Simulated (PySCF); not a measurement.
```xyz
23

Sn   -0.2570   -0.0008   -0.7621
C    -0.2220   -0.0248    1.4171
C     0.3839    1.2614    1.9649
C     0.4978   -1.2645    1.9338
H    -1.2818   -0.0764    1.7236
H    -0.1616    2.1571    1.6278
H     1.4356    1.3799    1.6524
H     0.3785    1.2701    3.0702
H     0.4956   -1.2997    3.0384
H     0.0320   -2.1969    1.5767
H     1.5539   -1.2818    1.6166
C     1.7800   -0.0129   -1.4770
H     1.8025   -0.0198   -2.5765
H     2.3070   -0.9064   -1.1115
H     2.3182    0.8790   -1.1239
C    -1.2532    1.7820   -1.4611
H    -2.2613    1.8567   -1.0278
H    -1.3444    1.7648   -2.5569
H    -0.6808    2.6757   -1.1725
C    -1.2799   -1.7543   -1.4960
H    -2.2901   -1.8175   -1.0652
H    -0.7258   -2.6638   -1.2213
H    -1.3698   -1.7174   -2.5914
```

Geometry: PBE0-D3(BJ)/def2-SVP; core potentials replace the inner electrons of Sn.

Level of theory: B3LYP/def2-SVPD, SCF density, gas phase, scalar-relativistic core potentials on the heavy atoms in PySCF.

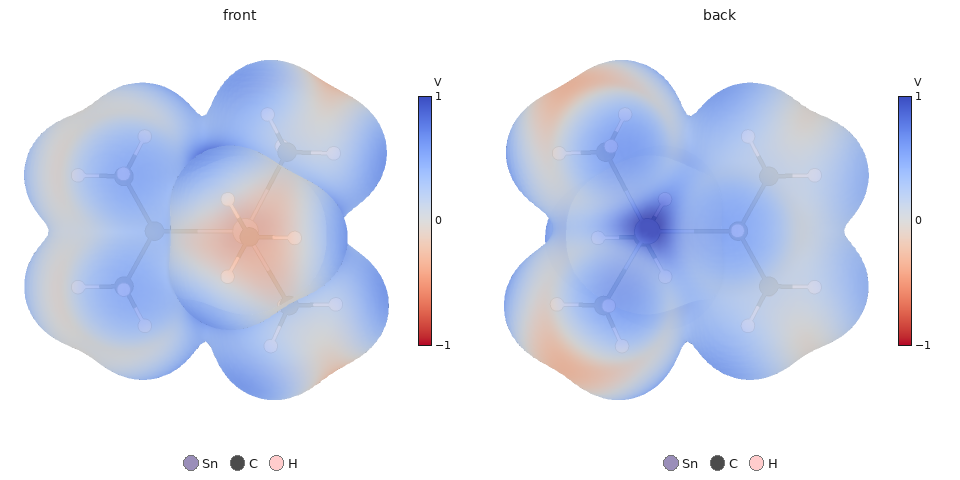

C$_{6}$H$_{16}$Sn (SMILES C[CH](C)[Sn]([CH3])([CH3])[CH3]). The electrostatic potential painted on the density surface at 0.002 e/bohr³, seen from the front and from behind; red is negative and blue positive.

Q: Where is the surface potential most negative and most positive?

A: The most negative region (about −0.3 V) lies over C12, C16 and C20, the most positive (about +0.9 V, or +21 kcal/mol for a unit charge) over Sn1.

Q: What dipole moment does the calculation give?

A: Its dipole moment is 0.20 D.

Cost: the TDDFT B3LYP/def2-SVPD run behind this (23 atoms in its input) took 3.3 min on one thread of AMD EPYC, with a peak memory of 1.4 GiB. The host was shared with other jobs, which can slow a run.
